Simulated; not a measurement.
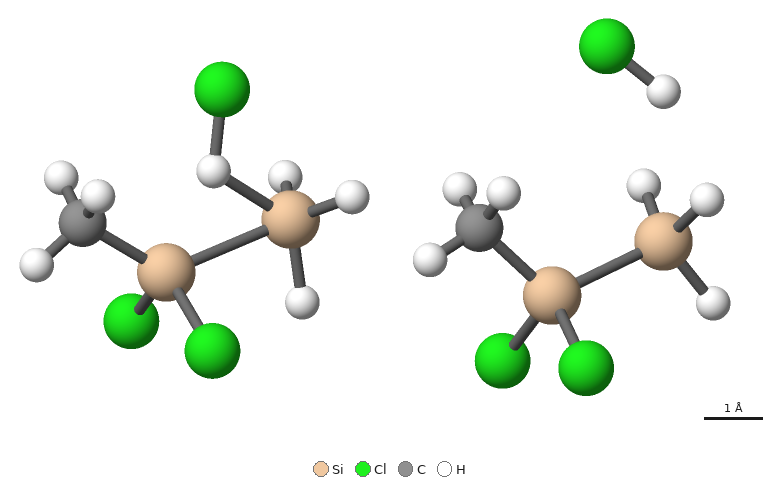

Two geometries of CH$_{7}$Cl$_{3}$Si$_{2}$ (started from a transition state, displaced along its imaginary mode), drawn at one scale. One is the start of a relaxation, the other its converged end. The picture is a ball-and-stick view, seen at a tilt.

Theory: RKS PBE0-D4/def2-TZVP. Settings: force threshold 0.005 eV/Å; at most 200 steps.

Which geometry has the lower energy?

Answer. The right one is the relaxed one. The energy falls by 28.2 kcal/mol in 50 accepted moves (63 points after the start). The largest force component goes from 1.3 to 0.0048 eV/Å. The line search rejected the trial steps at points 11, 14, 20, 23, 26, 32, 34, 38 and more of the run, counted from 0. An H atom moves most after the best rigid fit: 1.83 Å. Largest moves by element: H 1.83 Å, Cl 1.01 Å, Si 0.49 Å, C 0.29 Å. Among the contacts that change: H–Si 1.946 → 4.099 Å, H–Si 1.832 → 3.053 Å, Cl–Si 2.757 → 3.974 Å, Si–Si 2.521 → 2.338 Å. Bond angles that change, for instance: Si–Si–H 80.9° → 109.5°, Si–Si–C 130.8° → 116.8°, Si–Si–Cl 95.7° → 106.7°.

The PBE0-D4/def2-TZVP run behind this (13 atoms in its input) took 2.6 min on one NVIDIA H100 GPU, with 4 threads of AMD EPYC 7R13. Launch command: `dft run in.yaml --threads 4 --pin off --events-out ev --progress --plain --max-ram 46080MiB --backend cuda --devices 0, --max-vram 37GiB`. The host and GPU were shared, so the time is rough. The program was a development build.
